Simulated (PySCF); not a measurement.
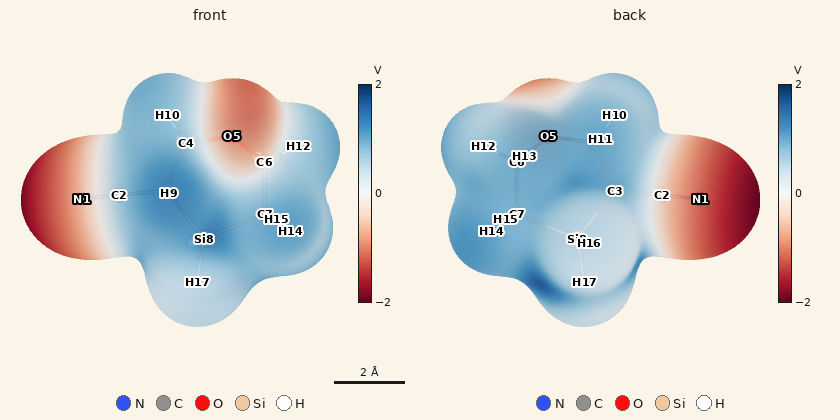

Figure 1: C5H9NOSi. The molecular electrostatic potential painted on the density surface at 0.002 e/bohr³, seen from the front and from behind; red is negative and blue positive.

Geometry: GFN2-xTB.

Method: PySCF, wB97X-D/def2-SVPD, SCF density, gas phase.

```xyz
17

N     3.6442    0.4262   -0.3072
C     2.5720    0.3114    0.0783
C     1.2216    0.1749    0.5190
C     0.7133   -1.2570    0.2603
O    -0.6109   -1.4542    0.6773
C    -1.5859   -0.8529   -0.1435
C    -1.6401    0.6718   -0.0074
Si    0.0668    1.4201   -0.3835
H     1.1920    0.3611    1.5974
H     1.3066   -1.9764    0.8333
H     0.8190   -1.4953   -0.8098
H    -2.5324   -1.2995    0.1739
H    -1.4074   -1.1277   -1.1946
H    -2.4096    1.0562   -0.6749
H    -1.9462    0.9157    1.0108
H     0.3504    1.3801   -1.8215
H     0.2396    2.7574    0.1820
```

Which sites attract a positive test charge, and which a negative one?

Answer. A positive charge is drawn to the negative regions and a negative charge to the positive ones. The most negative region (about −1.9 V) lies over N1, the most positive (about +1.5 V) over Si8. N1 is a likely acceptor of a hydrogen bond.

How polar is the molecule by this calculation?

Answer. Its dipole moment is 4.40 D.

Cost: the TDDFT wB97X-D/def2-SVPD run behind this (17 atoms in its input) took 76 s of wall time on one thread of Arm Neoverse V2, with a peak memory of 1.1 GiB. The host was shared, so the time is rough.
